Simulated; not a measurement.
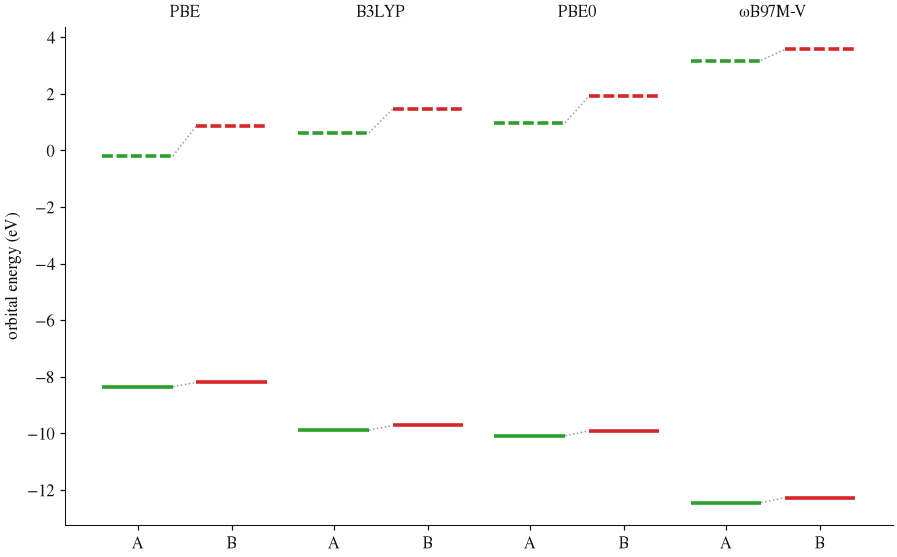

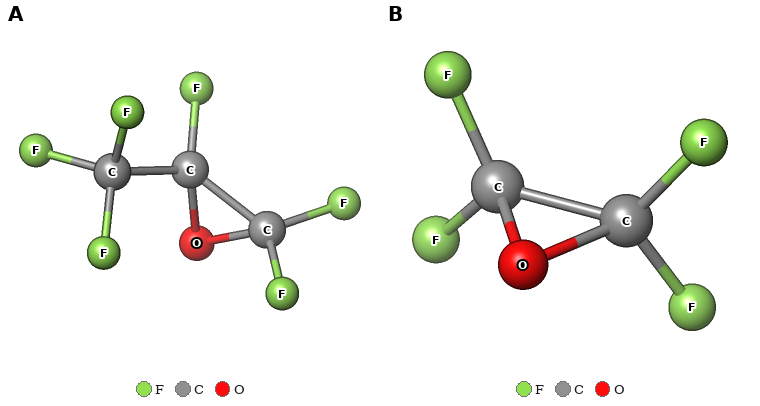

One change: A, C₃F₆O (SMILES FC(F)(F)[C@]1(F)OC1(F)F), becomes B, C₂F₄O (SMILES FC1(F)OC1(F)F). CF₃ (bound through C) on C is replaced by F. HOMO (solid) and LUMO (dashed) computed in def2-TZVPP at PBE0-D4/def2-TZVP geometries, both minima by their frequencies, gas phase. Empty levels above zero depend strongly on the basis.

Q: What does the change do to HOMO and LUMO?

A: PBE: the HOMO rises by 0.15 eV, the LUMO rises by 1.06 eV, and the separation goes from 8.16 to 9.07 eV. B3LYP: the HOMO rises by 0.17 eV, the LUMO rises by 0.84 eV, and the separation goes from 10.51 to 11.18 eV. PBE0: the HOMO rises by 0.17 eV, the LUMO rises by 0.93 eV, and the separation goes from 11.06 to 11.82 eV. ωB97M-V: the HOMO rises by 0.17 eV, the LUMO rises by 0.39 eV, and the separation goes from 15.63 to 15.85 eV.

Q: Do the functionals agree on the effect?

A: They agree on the direction for both levels; the HOMO shift lies between 0.15 and 0.17 eV and the LUMO shift between 0.39 and 1.06 eV, while the separations themselves differ by up to 7.5 eV between functionals.
